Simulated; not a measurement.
## Electronic structure of C2H6CdFN (SMILES C[N](C)[Cd][F]) in real space

The calculation's input:

```
crystal:
  periodic: [false, false, false]
  atoms:
    - {symbol: C, position_ang: [-1.177177, -0.452052, 0.523070]}
    - {symbol: C, position_ang: [1.144516, -0.666718, -0.026906]}
    - {symbol: Cd, position_ang: [-0.083243, 1.875166, -0.984835]}
    - {symbol: F, position_ang: [-0.106684, 3.636088, -1.770796]}
    - {symbol: N, position_ang: [-0.099744, -0.006501, -0.319855]}
    - {symbol: H, position_ang: [-1.019450, -0.264939, 1.608798]}
    - {symbol: H, position_ang: [-1.322843, -1.546464, 0.413535]}
    - {symbol: H, position_ang: [-2.131470, 0.022496, 0.243114]}
    - {symbol: H, position_ang: [1.521663, -0.499797, 1.006820]}
    - {symbol: H, position_ang: [1.940696, -0.354100, -0.721609]}
    - {symbol: H, position_ang: [1.033636, -1.764358, -0.144574]}
basis:
  gaussian:
    orbitals: def2-TZVPD
hamiltonian:
  xc: pbe0
output:
  forces: true
  orbitals: {seedname: orbitals}
```

Launched as:

```sh
dft run input.yaml --threads 2 --pin off --max-ram 5220MiB --events-out events.jsonl --progress --plain --runs-dir runs
```

Geometry: PBE0-D4/def2-SVP; core potentials replace the inner electrons of Cd.

All numbers below come from an electronic-structure code, isolated molecule in a Gaussian basis; Kohn-Sham density functional theory, functional PBE0.

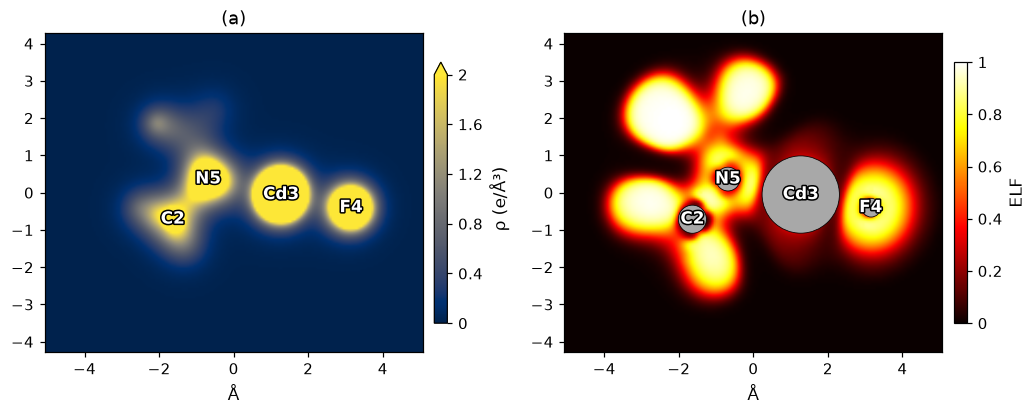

Figure 1. (a) electron density; (b) electron localisation function on the plane of atoms C2, N5 and Cd3. Grey discs cover the atomic cores in the ELF map.

Describe what can be read from this map.

- Atoms in the plane: C, Cd, F and N.
- C–N (1.44 Å): the density is about 2 e/Å³ at the midpoint; the ELF peaks at about 0.90 between the atoms, as expected for localised, covalent bonding.
- Cd–F (1.93 Å): ρ at the midpoint is about 0.83 e/Å³; the ELF is about 0.15 at the midpoint.
- Cd–N (2.00 Å): ρ is about 0.85 e/Å³ halfway; the ELF peaks at about 0.85 in the valence shell of N, 0.6 Å from its nucleus, and is about 0.25 at the midpoint.
- The ELF also peaks beside F4, away from the bonds: lone-pair regions.

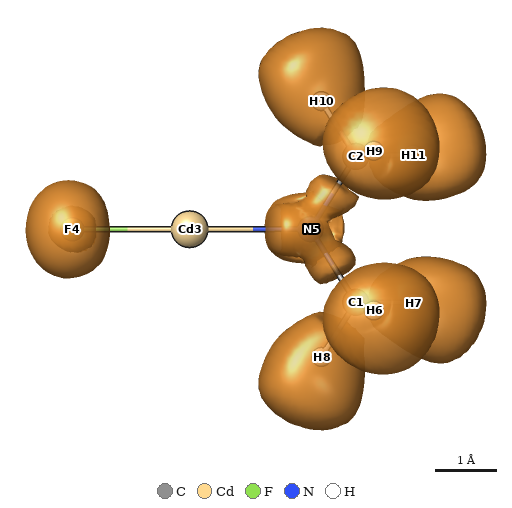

Figure 2. Isosurface of the electron localisation function at 0.75 (orange), seen across its widest extent. Core shells and regions of very low density are left out.

Identify the bonds, lone pairs and shells in this picture.

The surface consists of six regions around hydrogen nuclei, one region on N in which the atom's valence shell and bonds are merged and one region wrapped around F (its valence shell).

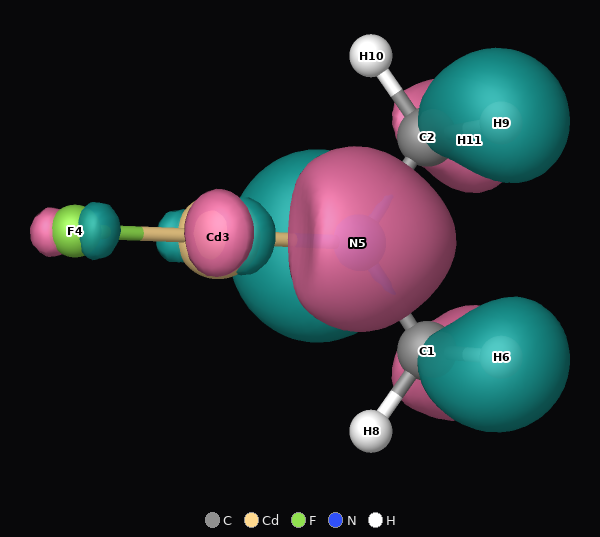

Figure 3. The HOMO at ±0.1 Å⁻³ᐟ² (teal and pink are the two phases), seen at a tilt.

Where does this orbital lie, and at what energy?

By Hirshfeld shares it lies mainly on N5 (about 55 %), Cd3 (about 10 %), C1 (about 10 %) and C2 (about 10 %). Its energy is −6.10 eV.

Timing: the run behind this (11 atoms in its input) took 11 s on 2 threads of Arm Neoverse V1. The host was shared, so the time is rough. The program was a development build.
